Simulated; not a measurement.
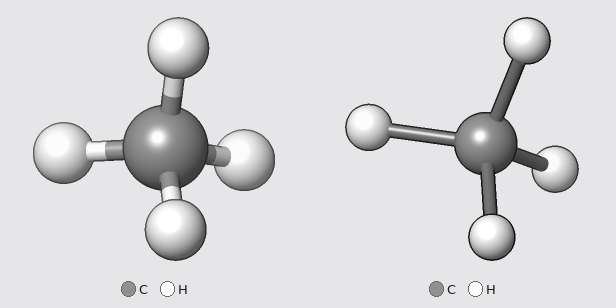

(Drawn from a calculation with the program.)

Both panels show the same species.

Describe the molecule.

Formula CH₄. The point group is Td. Coordination: 1 C tetrahedral.

The PBE0-D4/def2-TZVP relaxation behind this (5 atoms in its input) took 1.7 s of wall time on 2 threads of Arm Neoverse V1. The host was shared, so the time is rough. The program was a development build.
